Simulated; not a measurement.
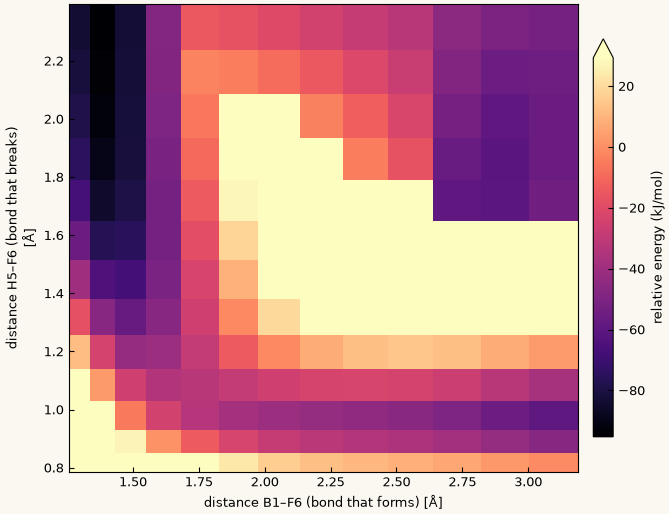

Energy landscape of the reacting system BFH4O (fragments BH₃O + FH where the first distance is long, BFH₄O where the second is long). 
- First axis: distance B1–F6 (bond that forms). Second axis: distance H5–F6 (bond that breaks).
- Relaxed at each point: all other coordinates.
- The grid has 13 × 13 points.
- Points are written as (first, second).
- Energies are in kJ/mol, from a guessed transition structure relaxed with its forming and breaking bonds held.
- Energies and slopes of some neighbouring points disagree (a jump in structure or state, or too coarse a mesh). The reference is spin-restricted, so regions where a bond is pulled apart into radicals lie too high.
- Level of theory: RKS SPW92 (LDA)/def2-TZVP.

The picture shows one coloured cell a grid point, one colour for all values above the top of the scale. 

What does the map say about the system?

The lowest grid point is at (1.377 Å, 2.319 Å), −95 kJ/mol from a guessed transition structure relaxed with its forming and breaking bonds held. It lies at the edge of the scanned range, so the true minimum may lie outside. Some other grid points that lie below all their computed neighbours, which need not make them true minima: (2.910 Å, 1.866 Å) (34 kJ/mol higher). The energy also falls towards the edge at (3.096 Å, 0.979 Å) (36 kJ/mol above the lowest), where a further well may lie outside the range. The highest grid point, (1.296 Å, 0.819 Å), lies 283 kJ/mol above the lowest.

The values on the grid:

| second ↓, first → | 1.296 | 1.377 | 1.488 | 1.614 | 1.752 | 1.899 | 2.053 | 2.214 | 2.380 | 2.552 | 2.729 | 2.910 | 3.096 |
| --- | --- | --- | --- | --- | --- | --- | --- | --- | --- | --- | --- | --- | --- |
| 2.319 | −83 | −95 | −83 | −48 | −15 | −17 | −21 | −24 | −28 | −33 | −46 | −50 | −52 |
| 2.164 | −81 | −94 | −82 | −49 | −3 | −4 | −9 | −15 | −21 | −28 | −49 | −55 | −55 |
| 2.013 | −79 | −92 | −82 | −50 | −6 | 41 | 86 | −4 | −13 | −22 | −52 | −59 | −56 |
| 1.866 | −74 | −90 | −81 | −51 | −10 | 35 | 78 | 115 | −4 | −17 | −57 | −61 | −56 |
| 1.723 | −67 | −85 | −79 | −53 | −14 | 27 | 67 | 101 | 129 | 150 | −59 | −61 | −54 |
| 1.584 | −56 | −77 | −75 | −53 | −19 | 19 | 53 | 83 | 107 | 124 | 135 | 141 | 144 |
| 1.450 | −40 | −64 | −68 | −51 | −22 | 9 | 38 | 62 | 80 | 92 | 99 | 100 | 99 |
| 1.321 | −18 | −47 | −57 | −47 | −26 | −2 | 20 | 37 | 49 | 55 | 57 | 54 | 51 |
| 1.199 | 12 | −24 | −42 | −41 | −29 | −14 | −2 | 7 | 13 | 14 | 13 | 8 | 3 |
| 1.084 | 47 | 3 | −25 | −34 | −33 | −29 | −25 | −23 | −23 | −24 | −27 | −33 | −38 |
| 0.979 | 84 | 32 | −6 | −25 | −33 | −38 | −41 | −43 | −44 | −46 | −50 | −55 | −59 |
| 0.886 | 129 | 71 | 27 | 1 | −14 | −23 | −28 | −32 | −34 | −36 | −39 | −43 | −47 |
| 0.819 | 187 | 128 | 80 | 51 | 34 | 23 | 16 | 13 | 11 | 9 | 6 | 2 | −1 |

The input of one point:

```yaml
crystal:
  periodic: [false, false, false]
  atoms:
    - { symbol: B, position_ang: [-0.627058, -0.29175, -0.033473] }
    - { symbol: O, position_ang: [0.727692, 0.640346, -0.2777] }
    - { symbol: H, position_ang: [-1.03349, -0.473087, -1.163588] }
    - { symbol: H, position_ang: [-1.296787, 0.420296, 0.696156] }
    - { symbol: H, position_ang: [1.465948, -0.018517, -0.354327] }
    - { symbol: F, position_ang: [-0.12825, -1.416526, 0.58475] }
    - { symbol: H, position_ang: [0.891945, 1.139236, 0.548181] }
basis:
  gaussian: { orbitals: def2-TZVP }
hamiltonian:
  xc: lda
output:
  forces: true
relax:
  f_tol: 0.02
  max_steps: 50
  escape_saddle: false
  constraints: [{ distance: [0, 5] }, { distance: [4, 5] }]
scf:
  lower_state_search: "off"
```

Each point was launched as `dft run input.yaml --threads 1 --pin off --max-ram 2560MiB --backend cpu --events-out ev --progress --plain --runs-dir out`. Time for the 169 points that were run: 8.6 min on 1 thread of AMD EPYC 9R45 96-Core Processor (Zen 5) (shared host).
